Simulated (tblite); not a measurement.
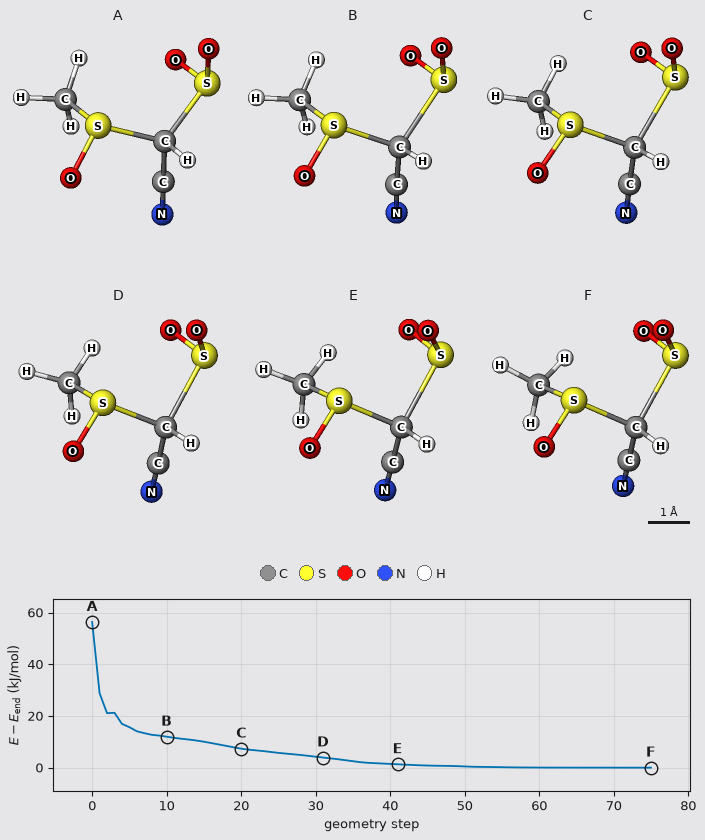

Frames of a relaxation of C3H4NO3S2 (charge −1), marked on the history of the run. Style: ball-and-stick. Shown face on.

Theory: GFN2-xTB geometry optimisation, gas phase (tblite). 

What happens along the run?

The largest move after the best rigid fit is that of an H atom, 0.76 Å. By element the largest moves are H 0.76 Å, O 0.43 Å, N 0.37 Å, S 0.24 Å, C 0.17 Å. Near-neighbour distances that change, for instance: C–S 1.851 → 2.039 Å, C–C 1.483 → 1.389 Å, C–S 1.798 → 1.836 Å, O–S 1.502 → 1.476 Å. Bond angles that change, for instance: S–C–S 117.1° → 98.7°, C–C–S 107.8° → 115.6°, C–C–H 106.9° → 114.0°. Over 75 geometry steps the energy falls by 56.3 kJ/mol. The run took 0.48 s on 1 thread of Arm Neoverse V2, with other jobs on the host. From step 0 to 10: a C atom moves most (0.14 Å), energy −44.3 kJ/mol. From step 10 to 20: an H atom moves most (0.21 Å), energy −4.63 kJ/mol. From step 20 to 31: an H atom moves most (0.19 Å), energy −3.43 kJ/mol. From step 31 to 41: an H atom moves most (0.19 Å), energy −2.61 kJ/mol. From step 41 to 75: an H atom moves most (0.17 Å), energy −1.31 kJ/mol.

```json
{"step": "0", "E − E(0), kJ/mol": "0.00"}
{"step": "1", "E − E(0), kJ/mol": "-27.55"}
{"step": "2", "E − E(0), kJ/mol": "-35.23"}
{"step": "3", "E − E(0), kJ/mol": "-35.09"}
{"step": "4", "E − E(0), kJ/mol": "-39.39"}
{"step": "5", "E − E(0), kJ/mol": "-40.66"}
{"step": "6", "E − E(0), kJ/mol": "-42.24"}
{"step": "7", "E − E(0), kJ/mol": "-42.96"}
{"step": "8", "E − E(0), kJ/mol": "-43.60"}
{"step": "9", "E − E(0), kJ/mol": "-43.90"}
{"step": "10", "E − E(0), kJ/mol": "-44.34"}
{"step": "13", "E − E(0), kJ/mol": "-45.45"}
{"step": "17", "E − E(0), kJ/mol": "-47.34"}
{"step": "20", "E − E(0), kJ/mol": "-48.96"}
{"step": "24", "E − E(0), kJ/mol": "-50.25"}
{"step": "27", "E − E(0), kJ/mol": "-51.13"}
{"step": "31", "E − E(0), kJ/mol": "-52.39"}
{"step": "34", "E − E(0), kJ/mol": "-53.43"}
{"step": "37", "E − E(0), kJ/mol": "-54.43"}
{"step": "41", "E − E(0), kJ/mol": "-55.01"}
{"step": "44", "E − E(0), kJ/mol": "-55.39"}
{"step": "48", "E − E(0), kJ/mol": "-55.64"}
{"step": "51", "E − E(0), kJ/mol": "-55.95"}
{"step": "54", "E − E(0), kJ/mol": "-56.08"}
{"step": "58", "E − E(0), kJ/mol": "-56.23"}
{"step": "61", "E − E(0), kJ/mol": "-56.28"}
{"step": "65", "E − E(0), kJ/mol": "-56.29"}
{"step": "68", "E − E(0), kJ/mol": "-56.30"}
{"step": "72", "E − E(0), kJ/mol": "-56.31"}
{"step": "75", "E − E(0), kJ/mol": "-56.31"}
```
